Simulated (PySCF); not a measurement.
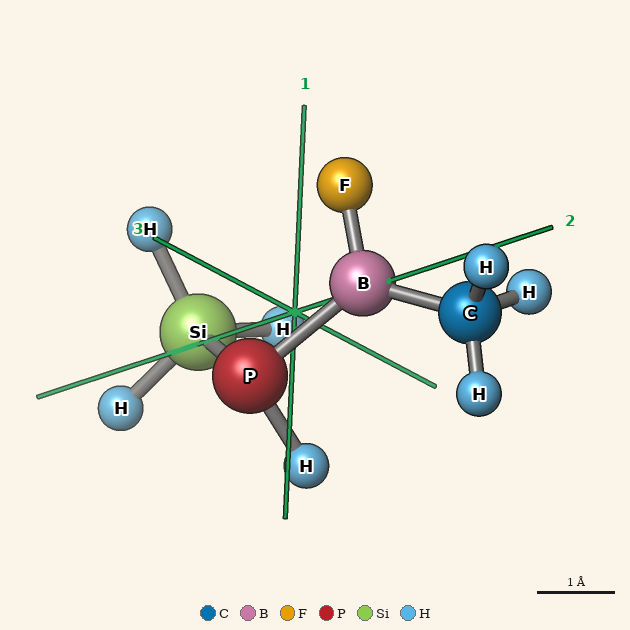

The three principal axes of inertia are drawn and numbered. Atoms fade into the background with distance from the viewer. Computed geometry: PBE0-D3(BJ)/def2-SVP optimisation. No frequency run is at hand to confirm it as a minimum. Masses are those of the most abundant isotopes; constants are for the rigid equilibrium geometry.

Q: Which line is the a axis (least moment of inertia), which b and which c?

A: a is line 2, b is line 1, c is line 3; the moments are 105, 296, 353 u Å².

Q: Classify the rotor and give the rotational constants (GHz).

A: An asymmetric top (C1): A = 4.80, B = 1.71, C = 1.43 GHz. Ray's parameter κ is −0.84, nearer the prolate limit.

Time and hardware: the PBE0-D3(BJ)/def2-SVP geometry optimisation behind this (12 atoms in its input) took 32 s of wall time on one thread of Arm Neoverse V2, with a peak memory of 0.46 GiB. The host was shared, so the time is rough.
